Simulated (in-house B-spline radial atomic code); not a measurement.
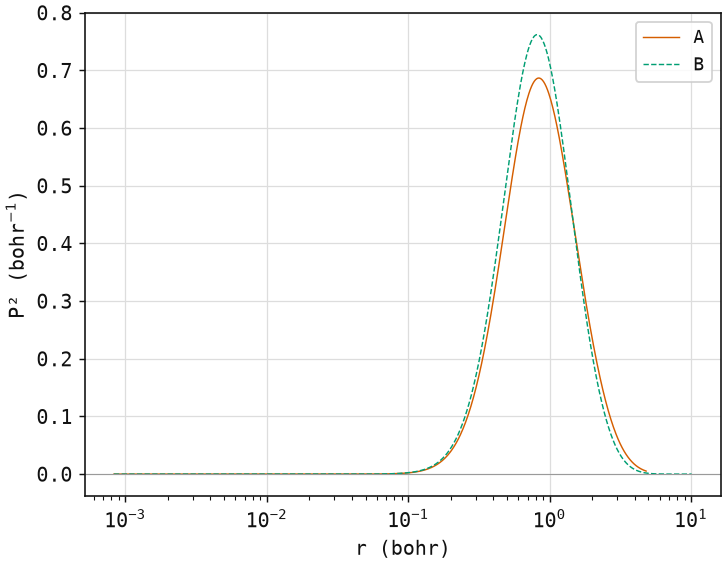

The chromium ion Cr⁺ was computed in two configurations: [Ar] 3d4 4s1 (high spin); [Ar] 3d5 (high spin). Computed with an in-house B-spline radial code: non-relativistic PBE, spin-polarised, spherical fractional occupations, point nucleus, basis-set limit.

The plot shows P² of the 3d up orbital in both runs.

Which curve belongs to which run?

Answer. A is [Ar] 3d5 (high spin) (⟨r⟩ = 1.37 bohr, eigenvalue −11.0 eV); B is [Ar] 3d4 4s1 (high spin) (⟨r⟩ = 1.25 bohr, eigenvalue −15.2 eV). The orbital is smaller where the other electrons screen the nucleus less.

Timing: two timed runs behind this needed 0.09 s of wall time each, on one thread (processor not recorded).
